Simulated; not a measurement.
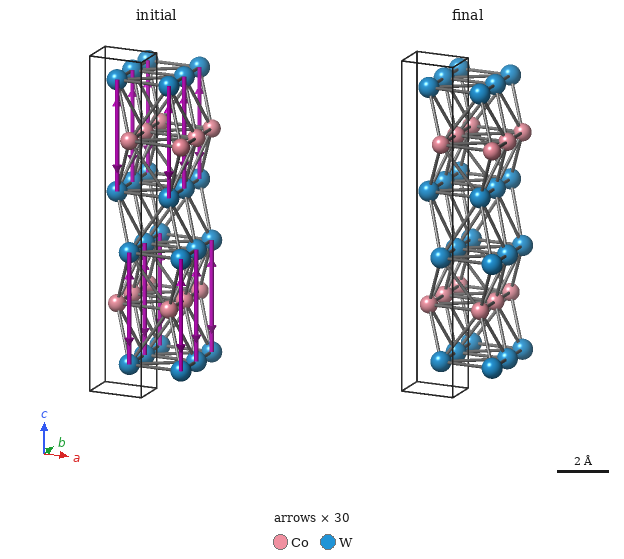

The structure of solid CoW₂ (a generated structure, set up in P6_3/mmc) (coarse preliminary run) before (left) and after (right) a relaxation, at one scale. The purple arrows give the displacements (the part carried along by the change of the cell is left out), 30 times their true length.

The picture is a ball-and-stick view of the cell of the calculation, repeated 2 × 3 × 1 with one cell outlined, seen slightly off an axis.

These are results of an electronic-structure code, DFT PBE, scalar-relativistic, plane waves, PAW, not measurements.

Input file:
```yaml
crystal:
  lattice:
    - [2.78592227, 0.0, 0.0]
    - [-1.39296113, 2.41267946, 0.0]
    - [0.0, 0.0, 13.4252611]
  atoms:
    - { symbol: Co, position: [0.33333333, 0.66666667, 0.25], spin: 3.0 }
    - { symbol: Co, position: [0.66666667, 0.33333333, 0.75], spin: 3.0 }
    - { symbol: W, position: [0.33333333, 0.66666667, 0.91666667] }
    - { symbol: W, position: [0.33333333, 0.66666667, 0.58333333] }
    - { symbol: W, position: [0.66666667, 0.33333333, 0.08333333] }
    - { symbol: W, position: [0.66666667, 0.33333333, 0.41666667] }
basis:
  ecutwfc: 420
kpoints:
  mp_grid: { grid: [6, 6, 2] }
hamiltonian:
  xc: pbe
scf:
  occupations: { method: gaussian, width: 0.1 }
  lower_state_search: "off"
output:
  forces: true
  stress: true
  eigenvalues: true
  populations: true
magnetization:
  spin_polarized: true
relax:
  adjacent_minimum: "off"
  f_tol: 0.04
  max_steps: 70
  cell: { stress_tol: 0.4 }
```

Launched with:
```bash
dft run input.yaml --threads 1 --pin off --max-ram 2560MiB --backend cpu --events-out ev --progress --plain --runs-dir out
```

Question: What changed between the two?

Answer: After 4 accepted moves (5 points after the start) the energy has fallen by 153 meV per atom. Largest force component: 3.4 eV/Å at the start, 0.0064 eV/Å at the end. Pressure: −3.15 GPa at the start and 0.04 GPa at the end. At 1 point the geometry stayed and the basis and grid were re-selected for the new cell (energy shift of 0.2 meV per atom at most each time). The largest moves relative to the cell, 0.13 Å, are those of W3, W4, W5 and W6. W6 goes along −c. Co stays in place. The drawn cell changes as follows: a = b 2.786 → 2.760 Å (−0.9 %), c 13.425 → 13.226 Å (−1.5 %); the volume changes by −3.3 %. Near-neighbour distances that change, for instance: W3–W5 2.756 → 2.927 Å, Co1–W5 2.756 → 2.619 Å, W3–W3 2.786 → 2.760 Å, Co1–Co1 2.786 → 2.760 Å. The space group stays P6_3/mmc (No. 194). The program noted that the starting moments weren't kept. The run took 84 s on 1 thread of Arm Neoverse V1, with other jobs on the host, peak memory 0.45 GiB.

Limits of the set-up: the k-point mesh may be coarse for a cell with partly filled bands.
